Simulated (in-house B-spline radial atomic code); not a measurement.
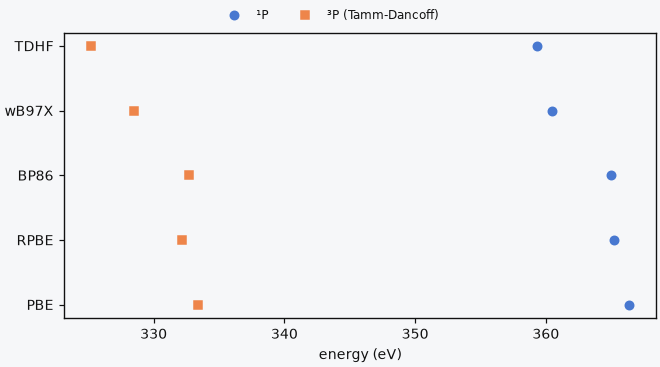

The closed-shell system Th⁶⁰⁺, [Ar] 3d10 4s2. All runs are linear response, scalar-relativistic (spin-free X2C), without spin-orbit coupling, computed with an in-house B-spline radial code. The plot shows the lowest ¹P (full response) and ³P (Tamm-Dancoff) excitations, 4s→4p, by BP86, PBE, RPBE, TDHF and wB97X.

> How do the methods compare?

The ¹P energy runs from 359.4 eV (TDHF) to 366.4 eV (PBE), the ³P energy from 325.2 eV (TDHF) to 333.4 eV (PBE). The gap between the two (full singlet less Tamm-Dancoff triplet) is smallest for wB97X (32.0 eV) and largest for TDHF (34.1 eV).

Time and hardware: 5 timed runs behind this needed 1.3 to 2.1 s of wall time each (median 1.3 s), on one thread of Arm Neoverse N1. The hosts were shared with other jobs.
